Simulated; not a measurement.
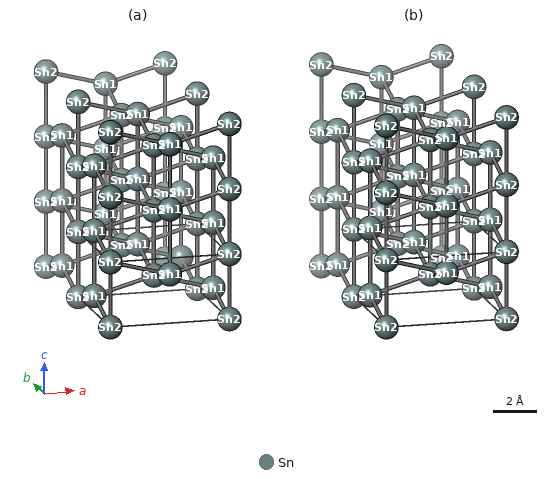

The structure of crystalline Sn (built on the beta type) (coarse preliminary run) before (left) and after (right) a relaxation, at one scale.

Style: ball-and-stick. Shown: the conventional cell (2 times the calculation's cell), repeated 1 × 2 × 3 with one cell outlined, slightly off an axis. Lengths and directions refer to the drawn axes.

All numbers below come from an electronic-structure code, DFT PBE, scalar-relativistic, plane waves, PAW.

Input file:
```yaml
crystal:
  lattice:
    - [-2.9159, 2.9159, 1.59095]
    - [2.9159, -2.9159, 1.59095]
    - [2.9159, 2.9159, -1.59095]
  atoms:
    - { symbol: Sn, position: [0.75, 0.25, 0.5] }
    - { symbol: Sn, position: [0.0, 0.0, 0.0] }
basis:
  ecutwfc: 600
  ecutrho_ratio: 5
kpoints:
  mp_grid: { grid: [8, 8, 8] }
hamiltonian:
  xc: pbe
scf:
  occupations: { method: gaussian, width: 0.05 }
output:
  forces: true
  stress: true
  eigenvalues: true
relax:
  f_tol: 0.03
  max_steps: 60
  cell: { stress_tol: 0.3 }
```

Run as
```bash
dft run input.yaml --threads 8 --pin off --max-ram 12288MiB --backend cpu --events-out ev --progress --plain --runs-dir out
```

> What changed between the two?

Over 2 accepted moves (3 points after the start) the energy falls by 26.5 meV per cell of the calculation. All forces vanish by symmetry, so only the cell relaxes. Pressure: 2.59 GPa at the start and −0.11 GPa at the end. The SCF was repeated once at an unchanged geometry on a basis and grid sized afresh for the cell, which shifted the energy by less than 0.05 meV per cell of the calculation at most. No atom moves by more than 0.005 Å relative to the cell. The drawn cell changes as follows: a = b 5.832 → 5.890 Å (+1.0 %), c 3.182 → 3.287 Å (+3.3 %); the volume changes by +5.4 %. Some distances before and after: Sn1–Sn1 3.182 → 3.287 Å, Sn1–Sn2 3.022 → 3.058 Å. The space group stays I4_1/amd (No. 141).
